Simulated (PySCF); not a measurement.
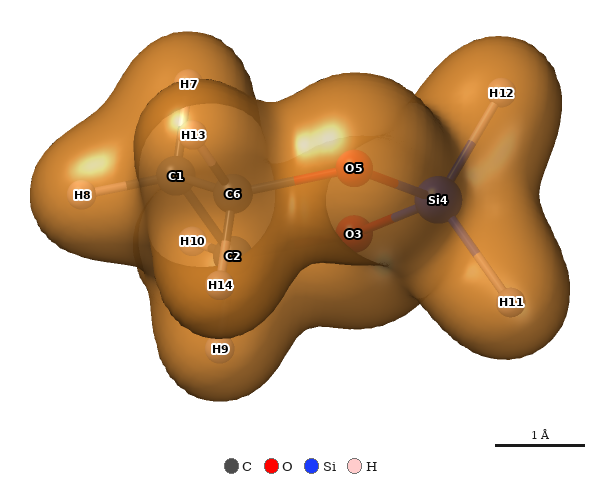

Figure. C3H8O2Si. Isosurface of the electron density at 0.2 e/Å³ (orange), seen from one side.

Geometry: GFN2-xTB.

Theory: PBE0/pcSseg-1, SCF density, gas phase, non-relativistic (PySCF).

```xyz
14

C     1.1775    0.0680   -0.3099
C     0.3505    1.3236   -0.0525
O    -0.9942    1.1598   -0.4121
Si   -1.7876   -0.2496   -0.1916
O    -0.6960   -1.4104    0.1612
C     0.6327   -1.1108    0.4898
H     1.1214   -0.1757   -1.3725
H     2.2163    0.2491   -0.0347
H     0.4100    1.5940    1.0104
H     0.7375    2.1609   -0.6439
H    -2.6930   -0.1019    0.9447
H    -2.3941   -0.6039   -1.4620
H     1.2202   -2.0132    0.2875
H     0.6981   -0.8904    1.5635
```

**Which contacts does the surface bridge?**

At this value the surface is in one piece. It bridges the sampled C–O (1.40 Å), C–C (1.53 Å), Si–O (1.63 Å) and C–H (1.09 Å) contacts, where the density stays above the isovalue. On the grid the lowest density along these lines, outside the cores, is 1.8 e/Å³ (C–O, 1.40 Å), 1.7 e/Å³ (C–C, 1.53 Å), 1 e/Å³ (Si–O, 1.63 Å) and 1.9 e/Å³ (C–H, 1.09 Å).

Time and hardware: the PBE0/pcSseg-1 NMR shielding run behind this (14 atoms in its input) took 14 s (wall time) on one thread of AMD EPYC 9R14, with a peak memory of 0.71 GiB. The host was shared with other jobs, which can slow a run.
